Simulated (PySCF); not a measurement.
# CH₅B₂FOS: NMR shifts and electronic excitations at several levels of theory

How much do the NMR shifts and electronic excitations of CH₅B₂FOS (`BOBSCF`) depend on the level of theory, and what does each level cost?

Computed with PySCF 2.14.0, with density-fitted response routines of our own, on a single molecule in the gas phase. Atoms count from 0, in the outputs and in this text.

### Step 1. Starting geometry

11 atoms, charge 0, multiplicity 1; geometry from: GFN2-xTB. The atoms were then displaced at random by about 0.01 Å, so the start is not that level's minimum.

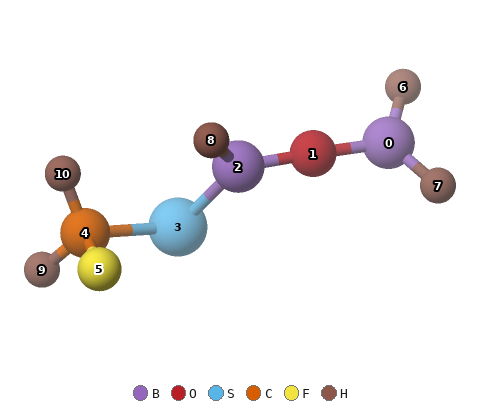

The starting geometry (boron purple, oxygen red, sulfur blue, carbon orange, fluorine yellow, hydrogen brown), atoms numbered.

### Step 2. Optimising the geometry at PBE0-D3(BJ)/def2-SVP

The job: settings as JSON, then the geometry in Å.

```
{"job": {"xc": "PBE0", "basis": "def2-SVP", "d3": "d3bj", "grid": 1, "shake": 0.01, "kind": "geom"}, "charge": 0, "multiplicity": 1}
B      2.881820     0.019280     0.585920
O      1.574040     0.225200     0.443120
B      0.281040     0.360250     0.289650
S     -0.687350    -1.086960    -0.142740
C     -2.390750    -0.357740    -0.054400
F     -2.670490     0.104600     1.207310
H      3.569200     0.157290    -0.359980
H      3.309930    -0.208860     1.640970
H     -0.243370     1.401100     0.451040
H     -3.111510    -1.135550    -0.279050
H     -2.474460     0.495550    -0.717660
```

Run with:

```
$ OMP_NUM_THREADS=1 python probes_run.py task.json out
```

One launch serves the whole session: the jobs run in the order shown.

Output:

```text
step   0  E = -663.39464908  max force = 0.023794
step   1  E = -663.39891257  max force = 0.005870
step   2  E = -663.39938568  max force = 0.002513
step   3  E = -663.39947917  max force = 0.002029
step   4  E = -663.39961548  max force = 0.001051
step   5  E = -663.39965407  max force = 0.000477
step   6  E = -663.39969126  max force = 0.000580
step   7  E = -663.39969987  max force = 0.000648
step   8  E = -663.39970391  max force = 0.000197
optimisation converged
```

Run time: 44 s. Hardware: 1 thread of Arm Neoverse V1, shared host; peak memory 0.44 GiB.

Along the way:

```
step  energy from step 0 (eV)  largest force component (eV/Å)
   0                   0.0000                          1.2235
   1                  -0.1160                          0.3018
   2                  -0.1289                          0.1292
   3                  -0.1314                          0.1043
   4                  -0.1351                          0.0540
   5                  -0.1362                          0.0245
   6                  -0.1372                          0.0298
   7                  -0.1374                          0.0333
   8                  -0.1375                          0.0101
```

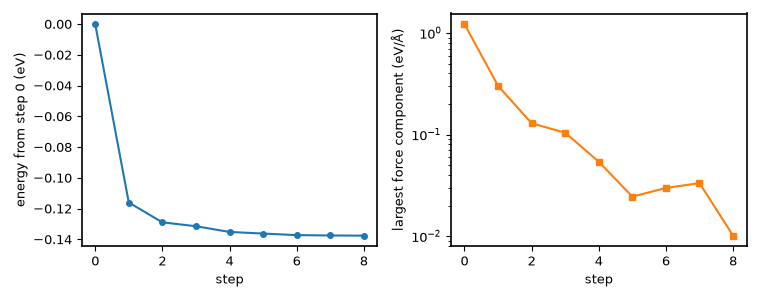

Energy and largest force along the relaxation.

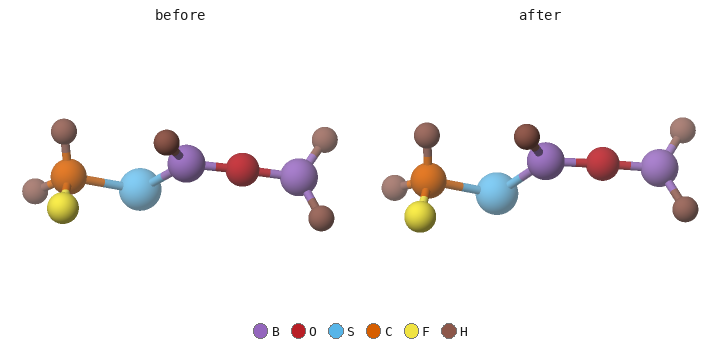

Before and after, at one scale.

Close pairs (by a distance rule), those that changed most:

```
  bond  before (Å)  after (Å)  change (Å)
 B0–H7       1.161      1.210      +0.049
 S3–C4       1.855      1.815      -0.041
 B0–H6       1.177      1.210      +0.033
 B2–H8       1.177      1.208      +0.031
 O1–B2       1.309      1.335      +0.026
 C4–H9       1.084      1.101      +0.017
C4–H10       1.084      1.101      +0.017
 C4–F5       1.373      1.358      -0.015
```

The end geometry stands in the next job.

```
                         at the end point                value
  point group (found at 0.08 Å tolerance)                   C1
rotational constants (GHz, main isotopes)  8.556, 1.236, 1.144
                        dipole moment (D)                 1.51
```

### Step 3. Shielding tensors: PBE0/6-31G*

The job: settings as JSON, then the geometry in Å.

```
{"job": {"kind": "nmr", "xc": "PBE0", "basis": "6-31G*", "pop": true}, "charge": 0, "multiplicity": 1}
B      2.916890     0.020510     0.384196
O      1.595283     0.202902     0.321952
B      0.269074     0.353061     0.276593
S     -0.774672    -1.102293     0.028331
C     -2.412518    -0.329876     0.143782
F     -2.746028    -0.024521     1.423824
H      3.557069     0.073683    -0.641319
H      3.423146    -0.189727     1.462824
H     -0.229608     1.447578     0.383506
H     -3.128296    -1.063579    -0.258703
H     -2.432209     0.586868    -0.464845
```

Method: GIAO PBE0/6-31G* NMR shielding, non-relativistic, gas phase.

Output:

```text
coarse grid: 10160 points
cycle   1  E = -663.6337403313  dE =  6.137e-01  |g| = 7.088e-01  |ddm| = 3.082e+00
cycle   2  E = -663.4727434320  dE =  1.610e-01  |g| = 1.174e+00  |ddm| = 1.255e+00
cycle   3  E = -663.7250380046  dE = -2.523e-01  |g| = 9.966e-02  |ddm| = 8.335e-01
cycle   4  E = -663.7268068991  dE = -1.769e-03  |g| = 4.789e-02  |ddm| = 1.243e-01
cycle   5  E = -663.7272262428  dE = -4.193e-04  |g| = 7.760e-03  |ddm| = 3.601e-02
cycle   6  E = -663.7272398691  dE = -1.363e-05  |g| = 2.257e-03  |ddm| = 1.053e-02
cycle   7  E = -663.7272412214  dE = -1.352e-06  |g| = 4.790e-04  |ddm| = 2.943e-03
final grid: 95048 points
cycle   8  E = -663.6884924783  dE = -1.908e-05  |g| = 8.625e-03  |ddm| = 2.045e-02
cycle   9  E = -663.6884806245  dE =  1.185e-05  |g| = 1.173e-02  |ddm| = 1.615e-02
cycle  10  E = -663.6885095109  dE = -2.889e-05  |g| = 1.122e-03  |ddm| = 9.275e-03
cycle  11  E = -663.6885098267  dE = -3.158e-07  |g| = 2.968e-04  |ddm| = 1.413e-03
cycle  12  E = -663.6885098457  dE = -1.902e-08  |g| = 6.377e-05  |ddm| = 3.106e-04
cycle  13  E = -663.6885098465  dE = -7.999e-10  |g| = 2.821e-05  |ddm| = 7.055e-05
converged SCF energy = -663.6885098465

GIAO shielding tensors (ppm)
atom      isotropic    diamagn.    paramagn.     s11        s22        s33       span
  0 B       70.376     197.857    -127.481     26.577     71.663    112.888     86.311
  1 O       60.347     384.784    -324.437    -72.988     95.684    158.345    231.333
  2 B       70.107     200.475    -130.369     28.114     79.368    102.838     74.724
  3 S      479.771    1058.021    -578.250    354.102    502.899    582.312    228.210
  4 C      112.094     245.710    -133.616     69.605    104.998    161.678     92.073
  5 F      383.014     471.333     -88.319    331.683    347.386    469.972    138.289
  6 H       26.220      29.488      -3.268     25.676     26.013     26.971      1.295
  7 H       26.207      29.055      -2.847     25.621     26.036     26.965      1.344
  8 H       25.685      30.657      -4.972     23.390     24.156     29.508      6.118
  9 H       26.572      27.545      -0.972     21.306     27.210     31.201      9.895
 10 H       26.347      28.993      -2.646     21.088     27.455     30.497      9.409
```

It took 9.2 s on 1 thread of Arm Neoverse V1, shared host; peak memory 0.5 GiB.

The references, computed at this level on geometries of the same kind, shield at (ppm): ¹H TMS 31.96, ¹³C TMS 194.1, ¹⁹F CFCl3 198.9, ¹⁷O H2O 324.2, ¹¹B BF3·OEt2 112.3, ³³S CS2 546. Their shielding less the atom's gives the shift. The references are single molecules in the gas phase, so shifts against H2O, NH3, PH3, H3PO4 or CFCl3 are not on the usual liquid scales and can be off by tens of ppm. Atoms listed in one row are averaged.

```
  atoms                               environment  σ (ppm)  δ (ppm)
     C4                 sp3 CH2 bonded to F and S    112.1     82.0
     H8        hydrogen on a boron bonded to O, S    25.68     6.28
 H6, H7           hydrogen on a boron bonded to O    26.21     5.75
H9, H10  hydrogen on an sp3 CH2 bonded to F and S    26.46     5.50
     B2                   boron bonded to O, S, H     70.1     42.1
     B0                    boron bonded to O, 2 H     70.4     41.9
     O1                      oxygen bonded to 2 B     60.3    263.8
     S3                     sulfur bonded to C, B      480       66
     F5                 fluorine on an sp3 carbon    383.0   -184.1
```

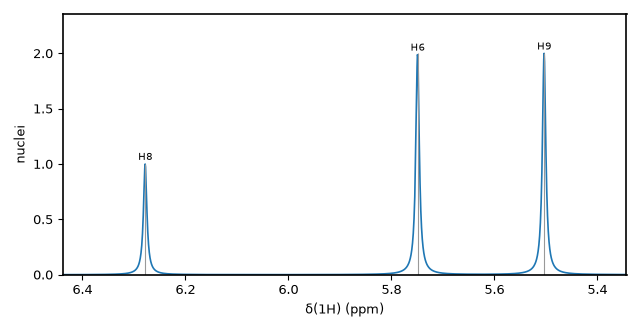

¹H lines at the computed shifts, without couplings. Lines are broadened to a width of 0.01 ppm (Lorentzian).

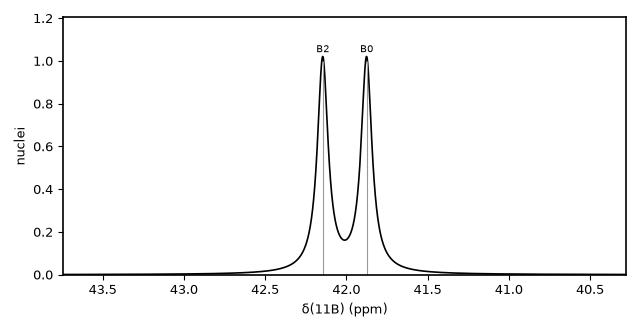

¹¹B lines at the computed shifts, without couplings. Lines are broadened to a width of 0.08 ppm (Lorentzian).

Charges from the same density, by scheme (e):

```
atoms  Mulliken    IAO  Hirshfeld  ESP fit
   B0      0.16   0.18       0.19     0.33
   O1     -0.24  -0.33      -0.14    -0.12
   B2      0.17   0.13       0.15     0.16
   S3      0.00   0.06      -0.07    -0.18
   C4     -0.13  -0.04       0.04    -0.07
   F5     -0.31  -0.29      -0.11    -0.13
```

IAO charges:

```
atom  value (e)
  B0       0.18
  O1      -0.33
  B2       0.13
  S3       0.06
  C4      -0.04
  F5      -0.29
  H6      -0.01
  H7      -0.01
  H8       0.00
  H9       0.16
 H10       0.15
```

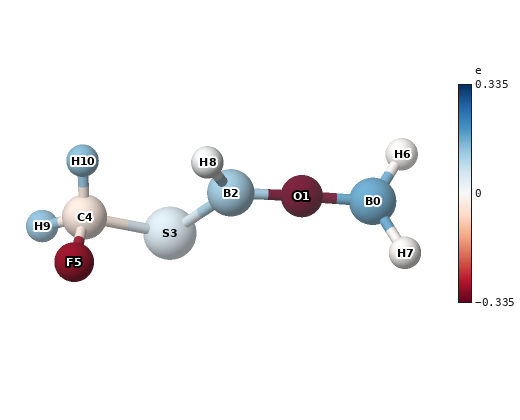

IAO charges, as colours on the atoms.

Mayer bond orders: B0–O1 1.26, O1–B2 1.20, B2–S3 1.16, S3–C4 0.98, C4–F5 0.90.

### Step 4. Shielding tensors: PBE0/6-311+G(2d,p)

The job, as its differences from that of step 3:

```diff
@@ -1,2 +1,2 @@
-{"job": {"kind": "nmr", "xc": "PBE0", "basis": "6-31G*", "pop": true}, "charge": 0, "multiplicity": 1}
+{"job": {"kind": "nmr", "xc": "PBE0", "basis": "6-311+G(2d,p)", "pop": true}, "charge": 0, "multiplicity": 1}
 B      2.916890     0.020510     0.384196
```

Method: GIAO PBE0/6-311+G(2d,p) NMR shielding, non-relativistic, gas phase.

Output:

```text
coarse grid: 10160 points
cycle   1  E = -663.7107844975  dE =  6.052e-01  |g| = 7.284e-01  |ddm| = 4.041e+00
cycle   2  E = -663.5292968643  dE =  1.815e-01  |g| = 1.242e+00  |ddm| = 1.053e+00
cycle   3  E = -663.7990868520  dE = -2.698e-01  |g| = 9.645e-02  |ddm| = 7.022e-01
cycle   4  E = -663.8003807494  dE = -1.294e-03  |g| = 6.446e-02  |ddm| = 1.269e-01
cycle   5  E = -663.8010870795  dE = -7.063e-04  |g| = 8.294e-03  |ddm| = 4.188e-02
cycle   6  E = -663.8010973438  dE = -1.026e-05  |g| = 4.026e-03  |ddm| = 1.060e-02
cycle   7  E = -663.8011004217  dE = -3.078e-06  |g| = 6.085e-04  |ddm| = 3.852e-03
final grid: 95048 points
cycle   8  E = -663.8109658431  dE = -5.282e-05  |g| = 9.419e-03  |ddm| = 8.927e-02
cycle   9  E = -663.8109529805  dE =  1.286e-05  |g| = 1.241e-02  |ddm| = 1.534e-02
cycle  10  E = -663.8109812849  dE = -2.830e-05  |g| = 1.672e-03  |ddm| = 8.446e-03
cycle  11  E = -663.8109818113  dE = -5.264e-07  |g| = 4.341e-04  |ddm| = 1.432e-03
cycle  12  E = -663.8109818535  dE = -4.217e-08  |g| = 9.999e-05  |ddm| = 5.361e-04
cycle  13  E = -663.8109818559  dE = -2.428e-09  |g| = 2.671e-05  |ddm| = 1.163e-04
cycle  14  E = -663.8109818561  dE = -1.701e-10  |g| = 7.547e-06  |ddm| = 3.489e-05
converged SCF energy = -663.8109818561

GIAO shielding tensors (ppm)
atom      isotropic    diamagn.    paramagn.     s11        s22        s33       span
  0 B       59.995     189.366    -129.371     11.814     59.977    108.195     96.382
  1 O       30.655     399.575    -368.920   -108.494     64.265    136.195    244.688
  2 B       61.178     185.884    -124.705     17.500     68.725     97.310     79.810
  3 S      423.404    1056.098    -632.694    283.818    451.582    534.812    250.995
  4 C      100.956     241.748    -140.793     55.044     92.459    155.364    100.320
  5 F      378.070     463.949     -85.878    325.962    342.547    465.703    139.741
  6 H       25.897      28.776      -2.879     25.357     25.671     26.663      1.306
  7 H       25.891      28.961      -3.071     25.325     25.662     26.684      1.358
  8 H       25.185      28.533      -3.348     22.769     23.571     29.216      6.446
  9 H       26.052      28.038      -1.986     20.801     26.993     30.360      9.559
 10 H       25.689      29.426      -3.737     20.161     27.059     29.847      9.686
```

Run time: 32 s. Hardware: 1 thread of Arm Neoverse V1, shared host; peak memory 0.88 GiB.

This run: δ C4 85.5, B0 42.4, B2 41.2, O1 295.9, H8 6.32, H9 5.64 ppm (means over like atoms).

### Step 5. NMR shieldings: PBE0/def2-SVP

The job, as its differences from that of step 4:

```diff
@@ -1,2 +1,2 @@
-{"job": {"kind": "nmr", "xc": "PBE0", "basis": "6-311+G(2d,p)", "pop": true}, "charge": 0, "multiplicity": 1}
+{"job": {"kind": "nmr", "xc": "PBE0", "basis": "def2-SVP", "pop": true}, "charge": 0, "multiplicity": 1}
 B      2.916890     0.020510     0.384196
```

Level: GIAO PBE0/def2-SVP NMR shielding, non-relativistic, gas phase.

Output:

```text
coarse grid: 10160 points
cycle   1  E = -663.2218845066  dE =  5.726e-01  |g| = 6.946e-01  |ddm| = 3.387e+00
cycle   2  E = -663.0652940901  dE =  1.566e-01  |g| = 1.151e+00  |ddm| = 1.270e+00
cycle   3  E = -663.3093360527  dE = -2.440e-01  |g| = 9.811e-02  |ddm| = 8.301e-01
cycle   4  E = -663.3109427674  dE = -1.607e-03  |g| = 5.012e-02  |ddm| = 1.214e-01
cycle   5  E = -663.3114096163  dE = -4.668e-04  |g| = 7.040e-03  |ddm| = 3.789e-02
cycle   6  E = -663.3114193564  dE = -9.740e-06  |g| = 2.373e-03  |ddm| = 9.737e-03
final grid: 95048 points
cycle   7  E = -663.3928875827  dE = -2.728e-05  |g| = 9.637e-03  |ddm| = 2.789e-02
cycle   8  E = -663.3928735642  dE =  1.402e-05  |g| = 1.279e-02  |ddm| = 2.111e-02
cycle   9  E = -663.3929096988  dE = -3.613e-05  |g| = 1.440e-03  |ddm| = 1.169e-02
cycle  10  E = -663.3929101868  dE = -4.880e-07  |g| = 3.046e-04  |ddm| = 1.635e-03
cycle  11  E = -663.3929102086  dE = -2.178e-08  |g| = 6.273e-05  |ddm| = 3.497e-04
cycle  12  E = -663.3929102097  dE = -1.091e-09  |g| = 2.012e-05  |ddm| = 8.079e-05
cycle  13  E = -663.3929102098  dE = -1.003e-10  |g| = 5.404e-06  |ddm| = 2.477e-05
converged SCF energy = -663.3929102098

GIAO shielding tensors (ppm)
atom      isotropic    diamagn.    paramagn.     s11        s22        s33       span
  0 B       66.332     198.824    -132.492     21.251     65.225    112.520     91.269
  1 O       55.579     377.853    -322.274    -87.347     90.806    163.280    250.627
  2 B       66.523     202.041    -135.518     23.500     74.629    101.439     77.939
  3 S      508.210    1057.885    -549.675    392.628    515.330    616.672    224.044
  4 C      111.138     242.893    -131.755     66.309    104.860    162.246     95.937
  5 F      394.465     468.973     -74.508    349.670    361.069    472.656    122.987
  6 H       25.767      29.695      -3.928     25.135     25.659     26.507      1.373
  7 H       25.755      29.182      -3.426     25.069     25.687     26.510      1.441
  8 H       25.149      31.165      -6.016     22.509     23.652     29.285      6.777
  9 H       26.147      27.627      -1.480     20.905     26.727     30.809      9.905
 10 H       25.890      29.380      -3.490     20.650     26.782     30.239      9.589
```

It took 10 s on 1 thread of Arm Neoverse V1, shared host; peak memory 0.56 GiB.

This run: δ C4 82.6, B0 44.3, B2 44.1, O1 287.5, H8 6.19, H6 5.58 ppm (means over like atoms).

### Step 6. Nuclear shieldings: PBE0/def2-TZVP

The job, as its differences from that of step 5:

```diff
@@ -1,2 +1,2 @@
-{"job": {"kind": "nmr", "xc": "PBE0", "basis": "def2-SVP", "pop": true}, "charge": 0, "multiplicity": 1}
+{"job": {"kind": "nmr", "xc": "PBE0", "basis": "def2-TZVP", "pop": true}, "charge": 0, "multiplicity": 1}
 B      2.916890     0.020510     0.384196
```

With the program's defaults for keys left out, this is: GIAO PBE0/def2-TZVP NMR shielding, non-relativistic, gas phase.

Output:

```text
coarse grid: 10160 points
cycle   1  E = -663.7434097221  dE =  6.095e-01  |g| = 7.310e-01  |ddm| = 2.755e+00
cycle   2  E = -663.5617595723  dE =  1.817e-01  |g| = 1.249e+00  |ddm| = 1.070e+00
cycle   3  E = -663.8329865333  dE = -2.712e-01  |g| = 9.686e-02  |ddm| = 6.667e-01
cycle   4  E = -663.8343687084  dE = -1.382e-03  |g| = 6.212e-02  |ddm| = 1.188e-01
cycle   5  E = -663.8350139159  dE = -6.452e-04  |g| = 8.897e-03  |ddm| = 4.316e-02
cycle   6  E = -663.8350274113  dE = -1.350e-05  |g| = 3.606e-03  |ddm| = 1.004e-02
cycle   7  E = -663.8350298266  dE = -2.415e-06  |g| = 6.115e-04  |ddm| = 3.360e-03
final grid: 95048 points
cycle   8  E = -663.8381219360  dE = -8.082e-05  |g| = 9.058e-03  |ddm| = 1.557e-01
cycle   9  E = -663.8381108833  dE =  1.105e-05  |g| = 1.169e-02  |ddm| = 1.609e-02
cycle  10  E = -663.8381365244  dE = -2.564e-05  |g| = 1.587e-03  |ddm| = 7.417e-03
cycle  11  E = -663.8381369932  dE = -4.688e-07  |g| = 4.461e-04  |ddm| = 1.209e-03
cycle  12  E = -663.8381370364  dE = -4.327e-08  |g| = 1.112e-04  |ddm| = 5.594e-04
cycle  13  E = -663.8381370395  dE = -3.013e-09  |g| = 2.762e-05  |ddm| = 1.151e-04
cycle  14  E = -663.8381370396  dE = -1.826e-10  |g| = 8.101e-06  |ddm| = 3.708e-05
converged SCF energy = -663.8381370396

GIAO shielding tensors (ppm)
atom      isotropic    diamagn.    paramagn.     s11        s22        s33       span
  0 B       59.510     200.878    -141.368     10.935     59.869    107.725     96.790
  1 O       28.461     377.572    -349.111   -112.817     62.352    135.850    248.666
  2 B       59.998     199.301    -139.303     14.773     68.351     96.871     82.099
  3 S      408.550    1054.939    -646.389    267.815    439.190    518.643    250.828
  4 C       99.745     240.272    -140.527     53.953     90.710    154.573    100.620
  5 F      380.103     466.191     -86.088    327.345    346.059    466.905    139.560
  6 H       25.848      29.674      -3.826     25.254     25.647     26.642      1.388
  7 H       25.844      29.282      -3.438     25.226     25.629     26.676      1.449
  8 H       25.119      30.962      -5.843     22.605     23.568     29.184      6.579
  9 H       26.112      27.634      -1.522     20.866     27.049     30.420      9.554
 10 H       25.747      29.098      -3.351     20.265     27.083     29.894      9.629
```

Wall time 39 s (1 thread of Arm Neoverse V1, shared host); peak memory 1 GiB.

Key values: δ C4 86.9, B0 43.1, B2 42.6, O1 304.1, H8 6.36, H6 5.64 ppm (means over like atoms).

### Step 7. Shielding tensors: PBE0/cc-pVDZ

The job, as its differences from that of step 6:

```diff
@@ -1,2 +1,2 @@
-{"job": {"kind": "nmr", "xc": "PBE0", "basis": "def2-TZVP", "pop": true}, "charge": 0, "multiplicity": 1}
+{"job": {"kind": "nmr", "xc": "PBE0", "basis": "cc-pVDZ", "pop": true}, "charge": 0, "multiplicity": 1}
 B      2.916890     0.020510     0.384196
```

Level: GIAO PBE0/cc-pVDZ NMR shielding, non-relativistic, gas phase.

Output:

```text
coarse grid: 10160 points
cycle   1  E = -663.6228946037  dE =  6.493e-01  |g| = 6.974e-01  |ddm| = 6.231e+00
cycle   2  E = -663.4625575313  dE =  1.603e-01  |g| = 1.164e+00  |ddm| = 2.106e+00
cycle   3  E = -663.7103568871  dE = -2.478e-01  |g| = 1.018e-01  |ddm| = 1.281e+00
cycle   4  E = -663.7121607676  dE = -1.804e-03  |g| = 4.961e-02  |ddm| = 2.022e-01
cycle   5  E = -663.7126145398  dE = -4.538e-04  |g| = 7.821e-03  |ddm| = 6.651e-02
cycle   6  E = -663.7126272900  dE = -1.275e-05  |g| = 2.464e-03  |ddm| = 1.884e-02
cycle   7  E = -663.7126288796  dE = -1.590e-06  |g| = 4.910e-04  |ddm| = 5.383e-03
final grid: 95048 points
cycle   8  E = -663.7270778312  dE = -2.681e-05  |g| = 8.201e-03  |ddm| = 5.313e-02
cycle   9  E = -663.7270670964  dE =  1.073e-05  |g| = 1.111e-02  |ddm| = 3.017e-02
cycle  10  E = -663.7270932784  dE = -2.618e-05  |g| = 1.165e-03  |ddm| = 1.632e-02
cycle  11  E = -663.7270936008  dE = -3.224e-07  |g| = 3.374e-04  |ddm| = 2.331e-03
cycle  12  E = -663.7270936258  dE = -2.501e-08  |g| = 6.696e-05  |ddm| = 5.418e-04
cycle  13  E = -663.7270936268  dE = -9.712e-10  |g| = 2.678e-05  |ddm| = 1.286e-04
converged SCF energy = -663.7270936268

GIAO shielding tensors (ppm)
atom      isotropic    diamagn.    paramagn.     s11        s22        s33       span
  0 B       69.845     200.539    -130.694     25.075     69.077    115.384     90.309
  1 O       49.908     368.980    -319.072    -93.270     85.236    157.758    251.028
  2 B       69.878     203.385    -133.507     26.627     78.418    104.589     77.962
  3 S      494.780    1059.762    -564.982    374.873    511.048    598.419    223.546
  4 C      113.402     244.394    -130.993     69.004    107.423    163.778     94.774
  5 F      385.257     469.903     -84.646    344.787    346.198    464.787    120.000
  6 H       25.612      29.985      -4.373     24.956     25.578     26.303      1.347
  7 H       25.601      29.530      -3.928     24.898     25.610     26.296      1.399
  8 H       24.984      31.306      -6.322     22.438     23.339     29.174      6.736
  9 H       25.956      27.684      -1.728     20.717     26.645     30.505      9.788
 10 H       25.729      29.916      -4.187     20.416     26.781     29.991      9.576
```

It took 13 s on 1 thread of Arm Neoverse V1, shared host; peak memory 0.59 GiB.

In short: δ C4 83.4, B0 44.0, B2 43.9, O1 293.4, H8 6.31, H6 5.68 ppm (means over like atoms).

[end of part 1 of 2]
